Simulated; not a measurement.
The input:

```
crystal:
  lattice:
    - [4.3488458376, 0.0, 0.0]
    - [-2.1744229188, 3.7662109725, 0.0]
    - [0.0, 0.0, 34.5466666624]
  atoms:
    - { symbol: Si, position: [0.3333333333, 0.6666666667, 0.4738279286] }
    - { symbol: Sn, position: [0.6666666667, 0.3333333333, 0.4521448871] }
    - { symbol: Cl, position: [0.3333333333, 0.6666666667, 0.5343654034] }
    - { symbol: Cl, position: [0.6666666667, 0.3333333333, 0.3841233789] }
  periodic: [true, true, false]
basis:
  ecutwfc: 420
kpoints:
  mp_grid: { grid: [9, 9, 1] }
  band_path:
    path:
      - [0, 0, 0]
      - [0.5, 0, 0]
      - [0.333333333333, 0.333333333333, 0]
      - [0, 0, 0]
    npoints: 16
hamiltonian:
  xc: pbe
  dispersion: d3bj
scf:
  occupations: { method: gaussian, width: 0.02 }
output:
  forces: true
  stress: true
  eigenvalues: true
  populations: true
magnetization:
  noncollinear: true
  spin_orbit: true
```

What will the band structure look like? The path is Γ–M–K–Γ.

A semiconductor. The gap along this path is 0.64 eV and direct: both edges lie at Γ. The direct gaps are 0.64 eV at Γ and 2.42 eV at M.

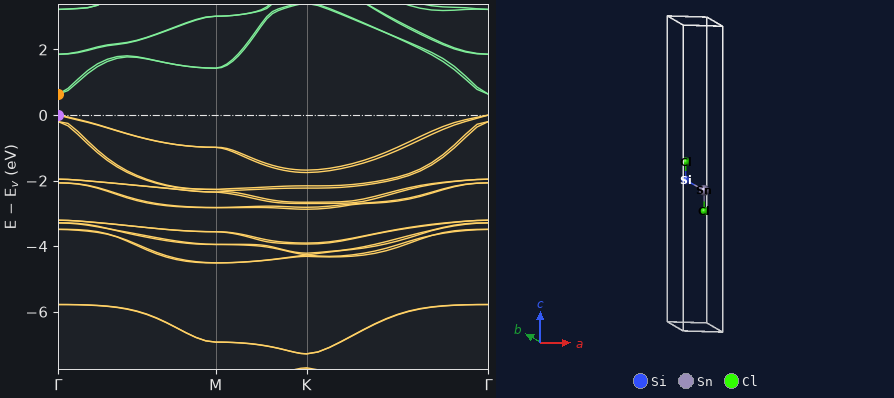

Band structure, beside the structure. Energies are counted from the top of the valence band.

The PBE+D3(BJ) single point with spin-orbit coupling behind this (4 atoms in its input) took 3.4 min (wall time) on one thread (processor not recorded). The program was a development build.
